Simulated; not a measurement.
Run report: GdBr3, geometry relaxation (part 1 of 2)

- system: GdBr3 (C2/m, 8 atoms in the cell)
- method: DFT PBEsol, scalar-relativistic, plane waves, PAW, spin-polarised

The structure was built on a prototype by a generator; it need not be a known phase. Figures and captions count atoms from 1; the log counts them from 0 in places.

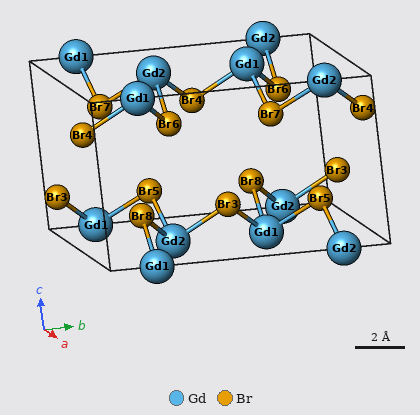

Fig. 1: The structure as given in the input (ball-and-stick view of the cell 2 times as large as that of the calculation, set on its symmetry axes, seen slightly off an axis; atoms are numbered from 1 in the order of the input). An atom can appear more than once, as a periodic image. Near neighbours in the periodic cell (some may lie outside the picture): Gd has 6 Br at 2.81 Å; Br has 2 Gd at 2.81 Å.

## Input file
```yaml
crystal:
  lattice:
    - [3.6093438728, -6.2406362513, 0.0126572453]
    - [3.6093438728, 6.2406362513, 0.0126572453]
    - [-2.3250860449, 0.0, 6.6611368728]
  atoms:
    - { symbol: Gd, position: [0.8334474209, 0.1665525791, 0.0], spin: 7.59 }
    - { symbol: Gd, position: [0.1665525791, 0.8334474209, 0.0], spin: 7.59 }
    - { symbol: Br, position: [0.2109270927, 0.2109270927, 0.2432791704] }
    - { symbol: Br, position: [0.7890729073, 0.7890729073, 0.7567208296] }
    - { symbol: Br, position: [0.9397926955, 0.5767006672, 0.2402054027] }
    - { symbol: Br, position: [0.4232993328, 0.0602073045, 0.7597945973] }
    - { symbol: Br, position: [0.0602073045, 0.4232993328, 0.7597945973] }
    - { symbol: Br, position: [0.5767006672, 0.9397926955, 0.2402054027] }
basis:
  ecutwfc: 420
kpoints:
  mp_grid: { grid: [4, 4, 4] }
hamiltonian:
  xc: pbesol
scf:
  occupations: { method: gaussian, width: 0.02 }
  lower_state_search: "off"
output:
  forces: true
  stress: true
  eigenvalues: true
  populations: true
  hubbard: { sites: [{ species: Gd, l: f }] }
magnetization:
  spin_polarized: true
relax:
  adjacent_minimum: "off"
  f_tol: 0.005
  max_steps: 80
  cell: { stress_tol: 0.05 }
```

Hardware: 8 threads of Arm Neoverse V1, 24 GiB of memory available, shared host.

Launch command:
```bash
dft run input.yaml --threads 8 --pin off --max-ram 14336MiB --backend cpu --events-out ev --progress --plain --runs-dir out
```

## Log
```
Gd: projections on atomic orbitals take those of the free atom [Kr 4d10] 4f7 5s2 5p6 5d1 6s2, of charge +0.00 (hamiltonian.pseudopotentials.projection_atoms); the dataset's partial waves leave at most 2.5e-4 of an orbital's norm unspanned inside its sphere
Engine: dft, aarch64-unknown-linux-gnu
Pseudopotentials: kind: paw
Pseudopotential: Gd, paw, valence charge 18, recommended cutoff 420 eV (normal), Gd.paw
Pseudopotential: Br, paw, valence charge 7, recommended cutoff 420 eV (normal), Br.paw
Functional definition: PBEsol
  exchange = pbesol_x
  correlation = pbesol_c
Crystal: 8 atoms, lattice volume = 300.446 Å³
Basis set: ecut = 420 eV, 5861 PW (Γ), exchange–correlation on 100×100×96 points (8 copies of the dense FFT grid, shifted against one another)
Bands: 56, of which v1, the nominal top of the filled ones, is band 39 counted from 1 (38 counted from 0)
Symmetry: 4 space group operations
Space group: C2/m (ITA 12), of the structure as read, at distance tolerance 6.7e-5 Å
Magnetic group: BNS 12.58 (UNI 65), of the structure as read, at distance tolerance 6.7e-5 Å
k-points: 24 of 64
Non-local potential: Gd, projectors of the file, l = 0: 3, l = 1: 2, l = 2: 2, l = 3: 3
Non-local potential: Br, projectors of the file, l = 0: 2, l = 1: 2, l = 2: 2
PAW form: soft (Blöchl's): semilocal exchange-correlation on the pseudo side does not see the compensation charge
PAW frozen core: Gd, regenerated for the run's functional, and the local potential with it (the file was generated under x = pbe(κ = 0.804, μ = 0.2195149727645171), c = pbe(β = 0.06672455060314922))
PAW frozen core: Br, regenerated for the run's functional, and the local potential with it (the file was generated under x = pbe(κ = 0.804, μ = 0.2195149727645171), c = pbe(β = 0.06672455060314922))
PAW one-centre angular grid: Gd, 590 points (default); XC on 64 Gauss nodes
PAW one-centre angular grid: Br, 110 points (default); XC on 64 Gauss nodes
Initial density: superposition of atomic densities (chi_scale 0.1, normalization cell, long waves kept (reshape's long-wave potential 0.07 eV rms))
Starting moments: Σ|m| = 15.18 μB on 2 of 8 sites
Initial wavefunctions: pseudopotential atomic-orbital guess
Functional: x = pbesol(κ = 0.804, μ = 0.12345679012345678), c = pbesol(β = 0.046)
SCF iter   1: F=—  HF=-34941.505640 eV  |F-HF|=—  |Δ(HF+E_count)|=         —  Δρ=4.07e-1 (↑1.29e-1 ↓4.07e-1)  dr2=1.23e3  dr2_m=6.25e1  M=1.701 μB ∫|m|=1.969 μB  β_m=0.02  ethr=3.10e-3  ⟨swp⟩=8.8  Hψ=11945  notcnv=0
Mixer restart at iter 1: flushing history
preconditioner: auto → Kerker (q_TF=auto, 2.179 Å⁻¹)  [metal: Δε(μ)=0.010 eV  Ē_g=7.905 eV  σ=0.020 eV  W_gap=0.27  n_scr=58 (ndim 8)  ℏωp=16.9 eV  f_vac=0.111  D(μ)=9.47/eV (n_scr^D=72)]
spin=Collinear: Kerker preconditioning applied to the charge; magnetization (m = ρ↑ − ρ↓) channel mixes plain (no charge-response kernel on spin).
SCF iter   2: F=—  HF=-34910.841148 eV  |F-HF|=—  |Δ(HF+E_count)|=    3.07e1  Δρ=3.76e-1 (↑1.20e-1 ↓3.76e-1)  dr2=1.06e3  dr2_m=5.38e1  M=1.821 μB ∫|m|=1.983 μB  β_m=0.03  ethr=3.10e-3  ⟨swp⟩=3.0  Hψ=5839  notcnv=0  defer=192
Mixer restart at iter 2: flushing history
SCF iter   3: F=—  HF=-34890.421222 eV  |F-HF|=—  |Δ(HF+E_count)|=    2.04e1  Δρ=1.03e-1 (↑1.03e-1 ↓7.44e-2)  dr2=6.14e1  dr2_m=1.80e1  M=13.673 μB ∫|m|=13.677 μB  β_m=0.25  ethr=3.10e-3  ⟨swp⟩=4.4  Hψ=6436  notcnv=0  defer=287
Mixer restart at iter 3: flushing history
SCF iter   4: F=—  HF=-34889.951426 eV  |F-HF|=—  |Δ(HF+E_count)|=   4.70e-1  Δρ=1.20e-1 (↑7.44e-2 ↓1.20e-1)  dr2=9.37e0  dr2_m=2.55e1  M=14.000 μB ∫|m|=14.694 μB  β_m=0.40  ethr=3.10e-3  ⟨swp⟩=3.8  Hψ=6514  notcnv=0  defer=194
Mixer restart at iter 4: flushing history
SCF iter   5: F=—  HF=-34887.685441 eV  |F-HF|=—  |Δ(HF+E_count)|=    2.27e0  Δρ=7.68e-2 (↑4.60e-2 ↓7.68e-2)  dr2=7.50e0  dr2_m=1.01e1  M=14.000 μB ∫|m|=14.338 μB  β_m=0.77  ethr=3.10e-3  ⟨swp⟩=2.5  Hψ=5723  notcnv=0  defer=194
Mixer restart at iter 5: flushing history
SCF iter   6: F=—  HF=-34885.383131 eV  |F-HF|=—  |Δ(HF+E_count)|=    2.30e0  Δρ=2.28e-2 (↑1.34e-2 ↓2.28e-2)  dr2=6.21e0  dr2_m=6.02e-1  M=14.000 μB ∫|m|=14.006 μB  β_m=1.00  ethr=3.10e-3  ⟨swp⟩=2.5  Hψ=5417  notcnv=0  defer=194
SCF iter   7: F=—  HF=-34886.700153 eV  |F-HF|=—  |Δ(HF+E_count)|=    1.32e0  Δρ=1.16e-2 (↑8.20e-3 ↓1.16e-2)  dr2=3.04e0  dr2_m=5.29e-2  M=14.000 μB ∫|m|=14.007 μB  β_m=1.00  ethr=3.10e-3  ⟨swp⟩=2.9  Hψ=4024  notcnv=0  defer=193
SCF iter   8: F=—  HF=-34887.901443 eV  |F-HF|=—  |Δ(HF+E_count)|=    1.20e0  Δρ=7.25e-3 (↑3.33e-3 ↓7.25e-3)  dr2=5.13e-1  dr2_m=3.29e-2  M=14.000 μB ∫|m|=14.040 μB  β_m=1.00  ethr=3.10e-3  ⟨swp⟩=3.2  Hψ=4898  notcnv=0  defer=193
SCF iter   9: F=—  HF=-34888.668150 eV  |F-HF|=—  |Δ(HF+E_count)|=   7.67e-1  Δρ=3.83e-3 (↑3.02e-3 ↓3.83e-3)  dr2=2.48e-1  dr2_m=1.76e-3  M=14.000 μB ∫|m|=14.088 μB  β_m=0.30  ethr=6.57e-4  ⟨swp⟩=3.1  Hψ=5710  notcnv=0  defer=209
Mixer restart at iter 9: flushing history
spin-set hold released at iteration 9 (site moments contracting): the magnetisation degrees of freedom join the quasi-Newton model from the next iteration; the mixer history was flushed
SCF iter  10: F=—  HF=-34889.195816 eV  |F-HF|=—  |Δ(HF+E_count)|=   5.28e-1  Δρ=2.12e-3 (↑2.08e-3 ↓2.12e-3)  dr2=9.36e-2  dr2_m=5.25e-4  M=14.000 μB ∫|m|=14.063 μB  β_m=0.65  ethr=3.18e-4  ⟨swp⟩=3.0  Hψ=4835  notcnv=0  defer=209
SCF iter  11: F=—  HF=-34889.820159 eV  |F-HF|=—  |Δ(HF+E_count)|=   6.24e-1  Δρ=2.78e-3 (↑2.78e-3 ↓2.09e-3)  dr2=7.76e-2  dr2_m=1.03e-3  M=14.000 μB ∫|m|=14.082 μB  β_m=0.52  ethr=1.20e-4  ⟨swp⟩=3.4  Hψ=6298  notcnv=0  defer=209
SCF iter  12: F=—  HF=-34889.775206 eV  |F-HF|=—  |Δ(HF+E_count)|=   4.50e-2  Δρ=8.16e-4 (↑6.04e-4 ↓8.16e-4)  dr2=1.87e-2  dr2_m=4.16e-4  M=14.000 μB ∫|m|=14.048 μB  β_m=0.76  ethr=9.95e-5  ⟨swp⟩=3.1  Hψ=5568  notcnv=0  defer=209
SCF iter  13: F=—  HF=-34889.782941 eV  |F-HF|=—  |Δ(HF+E_count)|=   7.73e-3  Δρ=4.42e-4 (↑3.81e-4 ↓4.42e-4)  dr2=1.07e-2  dr2_m=3.25e-5  M=14.000 μB ∫|m|=14.048 μB  β_m=0.88  ethr=2.40e-5  ⟨swp⟩=1.8  Hψ=3191  notcnv=0  defer=209
SCF iter  14: F=—  HF=-34889.789984 eV  |F-HF|=—  |Δ(HF+E_count)|=   7.04e-3  Δρ=2.38e-4 (↑1.33e-4 ↓2.38e-4)  dr2=8.52e-4  dr2_m=5.49e-5  M=14.000 μB ∫|m|=14.049 μB  β_m=0.94  ethr=1.37e-5  ⟨swp⟩=2.6  Hψ=3993  notcnv=0  defer=209
SCF iter  15: F=—  HF=-34889.790381 eV  |F-HF|=—  |Δ(HF+E_count)|=   3.97e-4  Δρ=4.81e-5 (↑4.81e-5 ↓3.25e-5)  dr2=6.05e-5  dr2_m=5.74e-7  M=14.000 μB ∫|m|=14.050 μB  β_m=0.97  ethr=1.09e-6  ⟨swp⟩=2.0  Hψ=3775  notcnv=0  defer=209
SCF iter  16: F=—  HF=-34889.790315 eV  |F-HF|=—  |Δ(HF+E_count)|=   6.64e-5  Δρ=1.97e-5 (↑1.74e-5 ↓1.97e-5)  dr2=1.50e-5  dr2_m=3.81e-8  M=14.000 μB ∫|m|=14.049 μB  β_m=0.98  ethr=7.75e-8  ⟨swp⟩=2.0  Hψ=4144  notcnv=0  defer=209
SCF iter  17: F=—  HF=-34889.790332 eV  |F-HF|=—  |Δ(HF+E_count)|=   1.72e-5  Δρ=8.13e-6 (↑7.95e-6 ↓8.13e-6)  dr2=3.00e-6  dr2_m=3.42e-9  M=14.000 μB ∫|m|=14.049 μB  β_m=0.99  ethr=1.92e-8  ⟨swp⟩=2.0  Hψ=3281  notcnv=0  defer=209
SCF iter  18: F=—  HF=-34889.790336 eV  |F-HF|=—  |Δ(HF+E_count)|=   3.62e-6  Δρ=4.73e-6 (↑1.90e-6 ↓4.73e-6)  dr2=2.07e-7  dr2_m=1.16e-8  M=14.000 μB ∫|m|=14.049 μB  β_m=1.00  ethr=3.84e-9  ⟨swp⟩=2.0  Hψ=3344  notcnv=0  defer=209
SCF iter  19: F=-34889.790336 eV  HF=-34889.790336 eV  |F-HF|=5.60e-9  |Δ(HF+E_count)|=   1.44e-7  Δρ=8.93e-7 (↑8.93e-7 ↓8.67e-7)  dr2=2.14e-8  dr2_m=2.69e-11  M=14.000 μB ∫|m|=14.049 μB  ethr=1.28e-10  ⟨swp⟩=15.1  Hψ=13950  notcnv=0
SCF 1 converged in 19 iterations: F = -34889.790336 eV  dr2 = 2.14e-8
  greatest PAW one-centre occupation: 0.999 electrons in one spin orbital (limit 2), on the Gd atom at site 1 (counted from 0), in its partial waves of l = 0
relax step   1: F+E_penalty+E_count = -34889.79033578 eV  Δ(F+E_penalty+E_count) = +0.000e0 eV  max|allowed force component| = 2.145e-3 eV/Å  Δτ_max = 0.0000 Å  P = -0.003 GPa  Ω = 300.446 Å³  (19 SCF iters, dr2 threshold 1.00e-7 eV, accepted)
Initial density: handed on by an earlier stage of this run
Starting moments: Σ|m| = 15.18 μB on 2 of 8 sites; this step starts from the density that it was given
Initial wavefunctions: pseudopotential atomic-orbital guess (no wavefunctions were taken with the density)
iter 1 solved again at ethr=3.59e-7 eV; its pass at ethr=3.10e-3 eV (dr2=2.80e-4 eV) is discarded
SCF iter   1: F=—  HF=-34889.790429 eV  |F-HF|=—  |Δ(HF+E_count)|=         —  Δρ=1.45e-6 (↑1.45e-6 ↓1.00e-6)  dr2=2.90e-8  dr2_m=3.72e-10  M=14.000 μB ∫|m|=14.049 μB  β_m=0.30  ethr=3.59e-7  ⟨swp⟩=4.0  Hψ=20411  notcnv=0
eigensolver tolerance schedule: the retry pair's looser diagonalisation over-reported the residual by 9643.87 of it (diagonalisation noise at an unbounded share of the residual, at the tolerance the schedule requests for it); recorded, not acted on — ethr = c·dr2/N_el stays at c = 1.0e-1
preconditioner: auto → Resta (q_TF=auto, 2.179 Å⁻¹)  ε∞=4.5  [insulator: Δε(μ)=2.221 eV  Ē_g=9.409 eV  σ=0.020 eV  W_gap=1.00  n_scr=58 (ndim 8)  ℏωp=17.7 eV  f_vac=0.153  D(μ)=0.00/eV (n_scr^D=0)  ε∞_Penn≈4.5]
spin=Collinear: Resta preconditioning applied to the charge; magnetization (m = ρ↑ − ρ↓) channel mixes plain (no charge-response kernel on spin).
SCF iter   2: F=—  HF=-34889.790336 eV  |F-HF|=—  |Δ(HF+E_count)|=   9.34e-5  Δρ=7.68e-7 (↑7.68e-7 ↓7.58e-7)  dr2=1.20e-8  dr2_m=3.93e-11  M=14.000 μB ∫|m|=14.049 μB  β_m=0.32  ethr=3.72e-11  ⟨swp⟩=3.9  Hψ=6971  notcnv=0
SCF iter   3: F=—  HF=-34889.790336 eV  |F-HF|=—  |Δ(HF+E_count)|=   4.63e-9  Δρ=5.30e-7 (↑5.30e-7 ↓5.15e-7)  dr2=7.34e-9  dr2_m=1.48e-11  M=14.000 μB ∫|m|=14.049 μB  β_m=0.66  ethr=1.53e-11  ⟨swp⟩=1.4  Hψ=3174  notcnv=0
SCF iter   4: F=—  HF=-34889.790336 eV  |F-HF|=—  |Δ(HF+E_count)|=   1.03e-8  Δρ=2.52e-7 (↑2.52e-7 ↓1.33e-7)  dr2=5.32e-10  dr2_m=3.19e-11  M=14.000 μB ∫|m|=14.049 μB  β_m=0.68  ethr=9.41e-12  ⟨swp⟩=2.0  Hψ=3903  notcnv=0
SCF iter   5: F=—  HF=-34889.790336 eV  |F-HF|=—  |Δ(HF+E_count)|=  4.07e-10  Δρ=1.19e-7 (↑1.19e-7 ↓8.24e-8)  dr2=1.38e-10  dr2_m=5.24e-12  M=14.000 μB ∫|m|=14.049 μB  β_m=0.84  ethr=1.00e-12  ⟨swp⟩=2.1  Hψ=3655  notcnv=0
SCF iter   6: F=-34889.790336 eV  HF=-34889.790336 eV  |F-HF|=2.18e-11  |Δ(HF+E_count)|=  2.55e-10  Δρ=3.44e-8 (↑3.44e-8 ↓2.43e-8)  dr2=1.17e-11  dr2_m=3.96e-13  M=14.000 μB ∫|m|=14.049 μB  ethr=1.00e-12  ⟨swp⟩=4.5  Hψ=7899  notcnv=0
SCF 2 converged in 6 iterations: F = -34889.790336 eV  dr2 = 1.17e-11
relax step   2: F+E_penalty+E_count = -34889.79033580 eV  Δ(F+E_penalty+E_count) = -1.397e-8 eV  max|allowed force component| = 2.154e-3 eV/Å  Δτ_max = 0.0000 Å  P = -0.003 GPa  Ω = 300.446 Å³  stress off target by 8.63e-3 GPa  SCF on the basis re-selected at this cell (its energy is not comparable with the rows above)  (6 SCF iters)
```

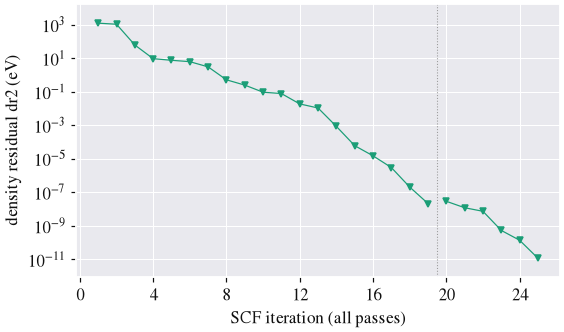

Fig. 2: Convergence of the self-consistent field: density residual dr2 against the SCF iteration. The dotted lines part the SCF passes of the relaxation: geometry steps, rejected trials and re-solves on a re-selected basis. The passes take 19 and 6 iterations.

```
basis re-selected at this cell: Δ(F+E_penalty+E_count) = -1.397e-8 eV, ΔP = -0.000 GPa vs the last step (what re-selecting the basis moved, of the pressure what is left beyond the Pulay correction that the steps carried, after the strain that the cell walked since its last selection, with what the two solves' SCF thresholds leave and, on support functions, any second-order correction that the steps lacked; it is no measure of the basis error at this ecutwfc). This SCF's stress stands 8.63e-3 GPa from its target on what of the cell is left free (relax.cell.stress_tol is 5.00e-2 GPa) and its largest allowed force component is 2.15e-3 eV/Å (relax.f_tol is 5.00e-3 eV/Å): within both
SCF converged after 6 iterations
Magnetization: 14.0000 μB (46.0000 up, 32.0000 down)
Absolute magnetization: 14.0492 μB (∫|ρ↑−ρ↓|, with the PAW one-centre terms)
Spin contamination: 0.0186 ħ² per cell (⟨S²⟩ above its minimum at these occupations)
Per-site moments (μB) at R_I (Å): [(6.896511467961683, 1.1579779838255857), (6.896511467961683, 1.1579779838255857), (0.0009227207317769466, 1.1579838825774034), (0.0009227207317766183, 1.157983882577403), (0.0010499989757739754, 1.1579779838255861), (0.00104999897577361, 1.1579779838255857), (0.0010499989757741086, 1.1579779838255857), (0.0010499989757737501, 1.1579779838255861)]
Free energy (F): -34889.790336 eV
Harris-Foulkes:  -34889.790336 eV  (|F-HF|=2.18e-11)
Internal energy: -34889.790336 eV  (E = F + TS)
E sigma→0 (E₀):  -34889.790336 eV
Fermi energy:    3.043096 eV
```

The PBEsol cell relaxation behind this (8 atoms in its input) took 24 s (wall time) on 8 threads of Arm Neoverse V1. The machine was shared with other jobs. The program was a development build.
